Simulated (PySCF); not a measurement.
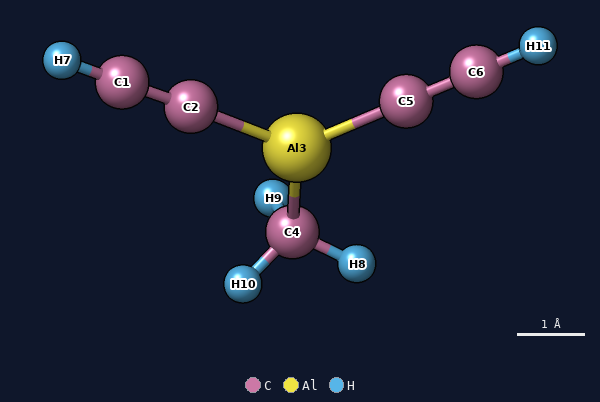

**Figure 1.** The structure as given in the input (ball-and-stick view, seen at a tilt; atoms are numbered from 1 in the order of the input). Sticks mark near contacts.

# Two runs on C5H5Al

System: C5H5Al, SMILES C#[C][Al]([CH3])[C]#C.
Method of run A: TDDFT PBE0/def2-TZVP, vertical, gas phase, core orbitals frozen in the response (PySCF 2.14.0).

The geometry comes from this level: PBE0-D3(BJ)/def2-SVP. Text and figures count atoms from 1; the logs count them from 0 in places.

### The input, run A
```
{"job": {"kind": "uv", "xc": "PBE0", "basis": "def2-TZVP"}, "charge": 0, "multiplicity": 1}
C      1.771996     2.510192     0.313861
C      1.078614     1.517692     0.150451
Al    -0.048210    -0.010036    -0.080163
C     -1.973873     0.186750    -0.230017
C      0.797837    -1.721827    -0.184357
C      1.330272    -2.819181    -0.254682
H      2.390651     3.379840     0.453377
H     -2.505945    -0.763533    -0.069403
H     -2.238124     0.546762    -1.239757
H     -2.365636     0.932408     0.480771
H      1.801193    -3.785008    -0.316393
```

The first line tells a small driver script what to run in PySCF; the rest is the geometry in Å.

Command:
```bash
OMP_NUM_THREADS=1 python <driver script> task.json out
```

Hardware: 1 CPU thread, shared host.

### Output (run A)
```
coarse grid: 10160 points
cycle   1  E = -435.4974200766  dE =  3.953e-01  |g| = 6.096e-01  |ddm| = 3.601e+00
cycle   2  E = -435.4553617584  dE =  4.206e-02  |g| = 7.172e-01  |ddm| = 1.060e+00
cycle   3  E = -435.5782785719  dE = -1.229e-01  |g| = 2.415e-01  |ddm| = 6.150e-01
cycle   4  E = -435.5935148504  dE = -1.524e-02  |g| = 3.536e-02  |ddm| = 1.457e-01
cycle   5  E = -435.5938085259  dE = -2.937e-04  |g| = 9.526e-03  |ddm| = 3.081e-02
cycle   6  E = -435.5938322100  dE = -2.368e-05  |g| = 1.428e-03  |ddm| = 8.087e-03
cycle   7  E = -435.5938327394  dE = -5.294e-07  |g| = 1.958e-04  |ddm| = 1.675e-03
final grid: 94792 points
cycle   8  E = -435.5834956492  dE = -3.461e-05  |g| = 6.182e-03  |ddm| = 8.790e-02
cycle   9  E = -435.5834943318  dE =  1.317e-06  |g| = 6.534e-03  |ddm| = 1.010e-02
cycle  10  E = -435.5835049783  dE = -1.065e-05  |g| = 9.489e-04  |ddm| = 5.119e-03
cycle  11  E = -435.5835051159  dE = -1.376e-07  |g| = 6.342e-04  |ddm| = 9.205e-04
cycle  12  E = -435.5835052154  dE = -9.947e-08  |g| = 1.153e-04  |ddm| = 3.512e-04
cycle  13  E = -435.5835052187  dE = -3.364e-09  |g| = 3.026e-05  |ddm| = 8.916e-05
cycle  14  E = -435.5835052189  dE = -1.295e-10  |g| = 2.094e-05  |ddm| = 3.310e-05
converged SCF energy = -435.5835052189

Static polarisability (au): isotropic 77.325, principal 51.826 78.099 102.051

Singlet excitations
state   eV       nm        f      main configurations
  1   4.8656    254.8   0.00000   H->L 0.94
  2   4.9297    251.5   0.00076   H-1->L 0.94
  3   5.3823    230.4   0.07124   H-2->L 0.83, H->L+1 0.12
  4   5.6063    221.2   0.01558   H-3->L 0.82, H-1->L+1 0.10
  5   5.8506    211.9   0.00335   H-4->L 0.93
  6   6.2264    199.1   0.00000   H-2->L+1 0.80, H-3->L+4 0.14
  7   6.3814    194.3   0.00012   H-3->L+1 0.69, H-2->L+4 0.23
  8   6.9265    179.0   0.09874   H-1->L+1 0.49, H-2->L+3 0.27, H-3->L 0.12
  9   6.9793    177.6   0.26834   H->L+1 0.55, H-3->L+3 0.20, H-2->L 0.12
 10   7.1566    173.2   0.00014   H->L+3 0.81

Triplet excitations (Tamm-Dancoff, eV): 4.3032 4.4263 4.5524 4.6249
```

The input of run B differs as follows (lines with − go, lines with + come):
```diff
-"xc": "PBE0"
-"basis": "def2-TZVP"
+"xc": "HF"
+"basis": "def2-SVPD"
+"ip": true
```

How does run B compare with run A?

The total energies belong to different models, so their difference says nothing on which is more stable or more accurate. The HOMO goes from −7.99 to −10.67 eV. The LUMO goes from −1.62 to 1.39 eV. The dipole moment goes from 0.21 to 0.05 D. The lowest excitation goes from 4.87 to 4.95 eV. The strongest computed line goes from 6.98 to 8.14 eV (the strongest in each run, whichever transition that is). The method changes from PBE0 to HF. The SCF takes 11 iterations against 14. The basis functions go from 222 to 164.

### Output (run B)
```
final grid: 94792 points
cycle   1  E = -433.7984709659  dE =  5.771e-01  |g| = 4.073e-01  |ddm| = 5.665e+00
cycle   2  E = -433.8605216607  dE = -6.205e-02  |g| = 1.558e-01  |ddm| = 1.757e+00
cycle   3  E = -433.8664503282  dE = -5.929e-03  |g| = 1.006e-01  |ddm| = 6.679e-01
cycle   4  E = -433.8693735112  dE = -2.923e-03  |g| = 1.192e-02  |ddm| = 2.920e-01
cycle   5  E = -433.8694329567  dE = -5.945e-05  |g| = 3.106e-03  |ddm| = 6.897e-02
cycle   6  E = -433.8694402104  dE = -7.254e-06  |g| = 1.406e-03  |ddm| = 1.364e-02
cycle   7  E = -433.8694431463  dE = -2.936e-06  |g| = 7.037e-04  |ddm| = 6.590e-03
cycle   8  E = -433.8694442683  dE = -1.122e-06  |g| = 2.598e-04  |ddm| = 3.094e-03
cycle   9  E = -433.8694444029  dE = -1.346e-07  |g| = 5.443e-05  |ddm| = 1.427e-03
cycle  10  E = -433.8694444056  dE = -2.668e-09  |g| = 2.112e-05  |ddm| = 2.752e-04
cycle  11  E = -433.8694444057  dE = -1.435e-10  |g| = 5.503e-06  |ddm| = 7.002e-05
converged SCF energy = -433.8694444057

Static polarisability (au): isotropic 76.582, principal 55.708 77.048 96.990

Singlet excitations
state   eV       nm        f      main configurations
  1   4.9498    250.5   0.00000   H->L 0.54, H-2->L+7 0.15
  2   5.0414    245.9   0.00007   H-2->L 0.47, H->L+7 0.19
  3   5.5974    221.5   0.01543   H-1->L 0.40, H-3->L+7 0.10, H->L+4 0.09
  4   5.7510    215.6   0.00338   H-3->L 0.35, H-1->L+7 0.12, H->L+10 0.11
  5   5.8630    211.5   0.00000   H-3->L+10 0.24, H-1->L+4 0.22, H-1->L+6 0.21
  6   5.9473    208.5   0.00004   H-1->L+10 0.27, H-3->L+6 0.19, H-3->L+4 0.19
  7   7.2471    171.1   0.00577   H-4->L 0.71, H-2->L 0.14
  8   8.0863    153.3   0.04213   H->L+1 0.67, H-2->L+3 0.13
  9   8.1442    152.2   0.34810   H-2->L+1 0.69, H->L+3 0.10
 10   8.1539    152.1   0.05408   H-1->L+1 0.63, H-3->L+3 0.11

Triplet excitations (Tamm-Dancoff, eV): 3.9476 3.9925 4.6379 4.7102
Vertical ionisation energy (delta-SCF) = 9.6575 eV
```

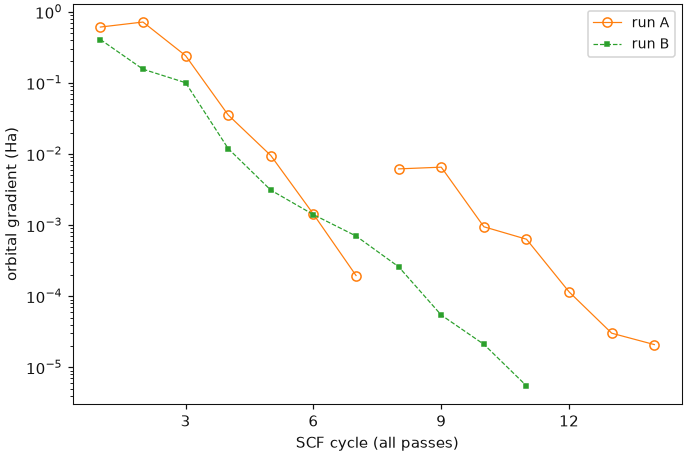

**Figure 2.** Convergence of the two runs: orbital gradient against the SCF cycle. A break in a curve parts two SCF passes (coarse and final grid). Run A takes 14 cycles in all, and run B takes 11.

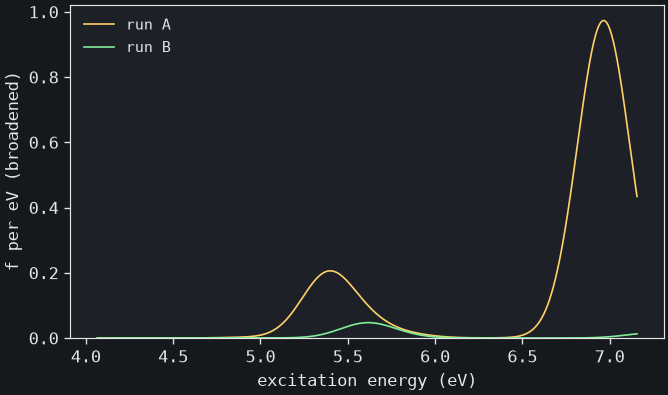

**Figure 3.** Absorption of the two runs from their computed states, each broadened by a Gaussian of 0.35 eV full width; the range ends where the shorter list of states ends.

### The two runs side by side

| quantity | run A | run B |
| --- | --- | --- |
| outcome | converged | converged |
| total energy (hartree) | −435.583505 | −433.869444 |
| HOMO (eV) | −7.99 | −10.67 |
| LUMO (eV) | −1.62 | 1.39 |
| dipole moment (D) | 0.21 | 0.05 |
| lowest excitation (eV) | 4.87 | 4.95 |
| SCF iterations | 14 | 11 |
| strongest computed line (eV) | 6.98 | 8.14 |
| basis functions | 222 | 164 |
| wall time (shared host) | 24 s | 21 s |

Hardware for the timed runs behind this: one thread of Arm Neoverse V2. The machines were shared with other jobs.
